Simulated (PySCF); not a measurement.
## Run report: C2H8AlBCl2O, NMR shielding calculation

- system: C2H8AlBCl2O
- method: GIAO PBE0/pcSseg-1 NMR shielding, non-relativistic, gas phase (PySCF 2.14.0)

The geometry comes from this level: GFN2-xTB. Figures and captions count atoms from 1; the log counts them from 0 in places.

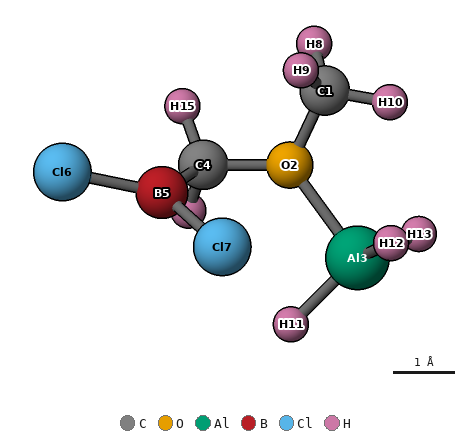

Fig. 1: The structure (ball-and-stick view, seen at a tilt; atoms are numbered from 1 in the order of the input). Sticks mark near contacts.

Input file:
```
{"job": {"kind": "nmr", "xc": "PBE0", "basis": "pcSseg-1"}, "charge": 0, "multiplicity": 1}
C     -0.394416     1.503178    -0.488030
O     -0.420236     0.296700     0.240268
Al    -1.560421    -1.046361    -0.518609
C      0.718872     0.068648     1.066079
B      1.857210    -0.758766     0.291510
Cl     3.466449    -0.784049     0.853055
Cl     1.334664    -1.651223    -1.053569
H     -0.435386     2.361970     0.188267
H      0.495712     1.568164    -1.119669
H     -1.284767     1.487834    -1.118132
H     -1.089364    -2.228668     0.419456
H     -1.229814    -0.998153    -2.059453
H     -2.864705    -0.271242    -0.124560
H      0.353751    -0.555313     1.892684
H      1.048037     1.015270     1.508791
```

The first line tells a small driver script what to run in PySCF; the rest is the geometry in Å.

Launched with:
```bash
OMP_NUM_THREADS=1 python <driver script> task.json out
```

Log:
```
coarse grid: 14176 points
cycle   1  E = -1343.1789884216  dE =  7.830e-01  |g| = 4.459e-01  |ddm| = 3.335e+00
cycle   2  E = -1343.1599515085  dE =  1.904e-02  |g| = 5.753e-01  |ddm| = 8.450e-01
cycle   3  E = -1343.2240740958  dE = -6.412e-02  |g| = 7.353e-02  |ddm| = 4.815e-01
cycle   4  E = -1343.2250672410  dE = -9.931e-04  |g| = 1.848e-02  |ddm| = 5.987e-02
cycle   5  E = -1343.2251255990  dE = -5.836e-05  |g| = 6.963e-03  |ddm| = 1.993e-02
cycle   6  E = -1343.2251362187  dE = -1.062e-05  |g| = 1.780e-03  |ddm| = 7.406e-03
cycle   7  E = -1343.2251370412  dE = -8.225e-07  |g| = 3.718e-04  |ddm| = 1.958e-03
final grid: 123192 points
cycle   8  E = -1343.2708530006  dE = -3.703e-05  |g| = 1.051e-02  |ddm| = 2.259e-02
cycle   9  E = -1343.2708380684  dE =  1.493e-05  |g| = 1.393e-02  |ddm| = 1.293e-02
cycle  10  E = -1343.2708719398  dE = -3.387e-05  |g| = 1.480e-03  |ddm| = 7.908e-03
cycle  11  E = -1343.2708723308  dE = -3.910e-07  |g| = 2.870e-04  |ddm| = 1.461e-03
cycle  12  E = -1343.2708723492  dE = -1.845e-08  |g| = 5.036e-05  |ddm| = 2.778e-04
cycle  13  E = -1343.2708723497  dE = -4.929e-10  |g| = 1.896e-05  |ddm| = 6.506e-05
```

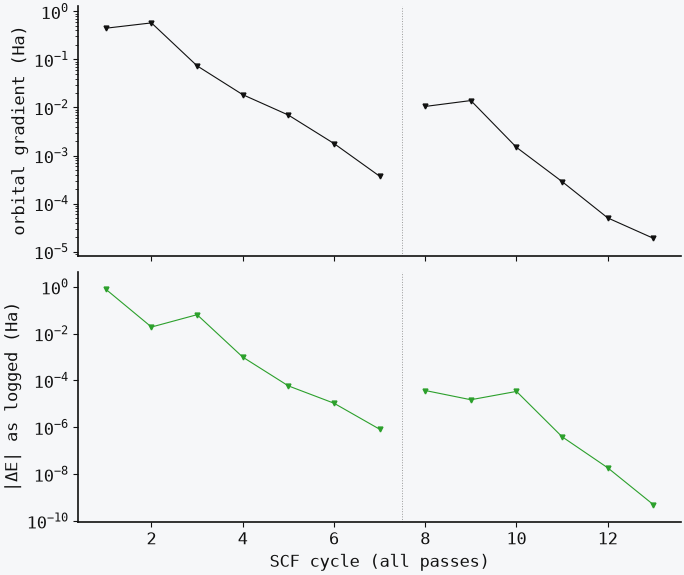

Fig. 2: Convergence of the self-consistent field: orbital gradient and size of the energy change against the SCF cycle. The dotted line marks the change from a coarse to the final integration grid. The first 7 cycles use a coarse grid, the final grid takes over at cycle 8, and the field converges after 13 cycles in all.

```
converged SCF energy = -1343.2708723497

GIAO shielding tensors (ppm)
atom      isotropic    diamagn.    paramagn.     s11        s22        s33       span
  0 C      123.983     246.300    -122.317     88.786    101.110    182.054     93.268
  1 O      333.240     399.651     -66.411    288.182    349.759    361.780     73.598
  2 Al     409.509     795.063    -385.554    389.650    398.233    440.644     50.995
  3 C      111.680     248.348    -136.668     84.741     90.314    159.984     75.243
  4 B       38.851     192.486    -153.634      7.268     21.790     87.496     80.228
  5 Cl     687.959    1146.514    -458.555    392.744    721.966    949.167    556.423
  6 Cl     613.846    1149.403    -535.557    306.330    604.194    931.014    624.684
  7 H       28.261      29.342      -1.081     24.366     25.214     35.203     10.837
  8 H       28.438      30.167      -1.728     24.454     26.794     34.067      9.613
  9 H       27.256      29.324      -2.068     22.687     25.554     33.527     10.840
 10 H       27.454      30.532      -3.079     24.001     27.056     31.305      7.304
 11 H       26.946      30.356      -3.410     23.485     26.938     30.415      6.930
 12 H       27.431      30.361      -2.929     23.539     26.130     32.625      9.086
 13 H       27.260      29.243      -1.983     23.013     26.659     32.108      9.095
 14 H       28.067      30.217      -2.150     23.533     27.954     32.714      9.181
```

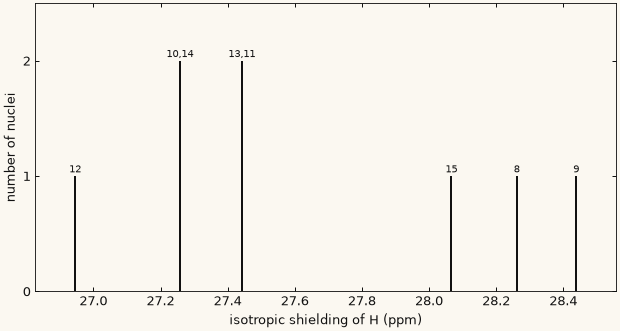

Fig. 3: Isotropic shieldings of the hydrogen nuclei in this fixed geometry, labelled by atom number; shielding grows to the right, so chemical shift grows to the left. The least shielded is H12 (26.9 ppm), the most shielded H9 (28.4 ppm).

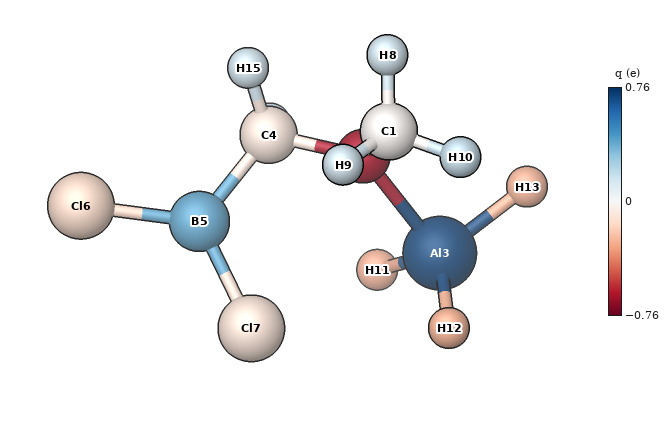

Fig. 4: Mulliken charges, as the colour of each atom (ball-and-stick view, seen at a tilt; atoms are numbered from 1 in the order of the input; Mulliken charges depend strongly on the basis). By element: C −0.09 to −0.02, O −0.63, Al +0.72, B +0.40, Cl −0.14 to −0.10 and H −0.32 to +0.18 e.

Key numbers:

| quantity | value |
| --- | --- |
| outcome | converged |
| total energy | −1343.270872 hartree |
| HOMO | −7.02 eV |
| LUMO | −1.91 eV |
| dipole moment | 5.16 D |
| isotropic shielding, C | 111.7 to 124.0 ppm |
| isotropic shielding, O | 333.2 ppm |
| isotropic shielding, Al | 409.5 ppm |
| isotropic shielding, B | 38.9 ppm |
| isotropic shielding, Cl | 613.8 to 688.0 ppm |
| hardware | 1 CPU thread, shared host |
| wall time | 24 s |
| peak memory | 0.82 GiB |

Hardware used: one thread of Arm Neoverse V1. The machine was shared with other jobs.
